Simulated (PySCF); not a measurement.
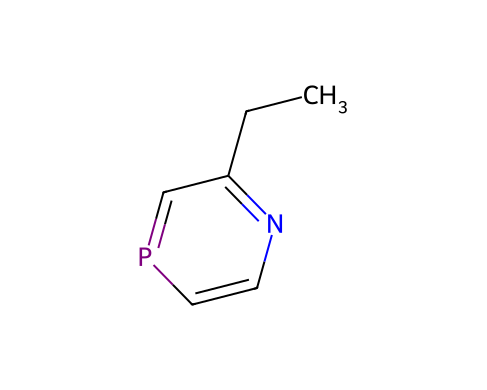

Simulated data, not a measurement (program: PySCF).

A structural formula.

**Give its SMILES.**

CCc1cpccn1

**Give the formula, hydrogens included.**

C6H8NP.

**An optimisation with GFN2-xTB gave a structure of which point group?**

C1. Other conformers may differ.

Timing: the PBE0/pcSseg-1 NMR shielding run behind this (16 atoms in its input) took 36 s (wall time) on one thread of Intel Xeon Platinum 8488C, with a peak memory of 0.83 GiB. The host was shared with other jobs.
